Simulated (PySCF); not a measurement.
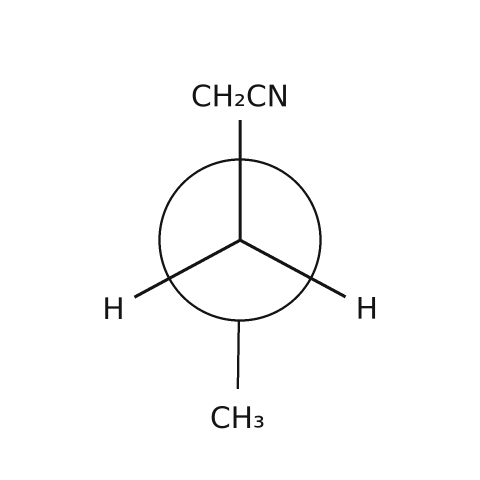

A Newman projection along the Si–O bond, silicon in front; angles are drawn as computed, but eclipsed bonds slightly apart. The computed structure is the end point of a PBE0-D3(BJ)/def2-SVP optimisation. No frequency run is at hand to confirm it as a minimum.

> Which molecule is it?

C3H7NOSi, CO[SiH2]CC#N

> What is the torsion angle from the front CH2CN to the back CH3? The sign is positive where the front bond must turn clockwise to cover the back bond.

−179°, antiperiplanar (anti).

The PBE0-D3(BJ)/def2-SVP geometry optimisation behind this (13 atoms in its input) took 26 s (wall time) on one thread of Arm Neoverse V1, with a peak memory of 0.51 GiB. The host was shared with other jobs, which can slow a run.
